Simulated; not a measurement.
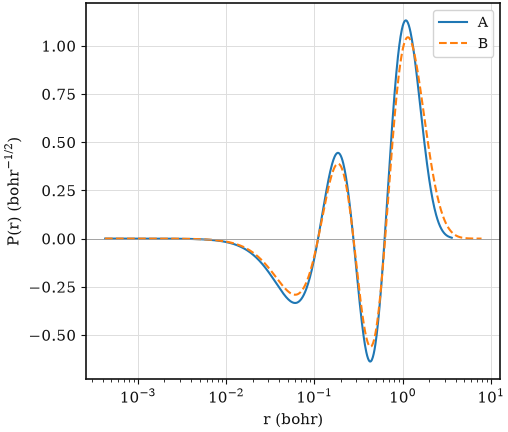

Two charge states of oganesson were computed: Og²⁺ in [Rn] 5f14 6d10 7s2 7p4 (high spin); Og¹²⁺ in [Rn] 5f13 6d7 (high spin). All numbers are computed, not measured: scalar-relativistic Kohn-Sham, BLYP, spin-polarised, spherical densities, finite nucleus (the in-house radial solver).

The plot shows P(r) = r R(r) of the 6d down orbital in both runs (large components where relativistic).

> Assign A and B.

A is Og¹²⁺ in [Rn] 5f13 6d7 (high spin) (⟨r⟩ = 1.16 bohr, eigenvalue −202.3 eV); B is Og²⁺ in [Rn] 5f14 6d10 7s2 7p4 (high spin) (⟨r⟩ = 1.29 bohr, eigenvalue −53.8 eV). Fewer electrons screen less, so the orbital shrinks.

Of two timed runs behind this, the shorter took 0.28 s of wall time and the longer 0.29 s, on one thread (processor not recorded).
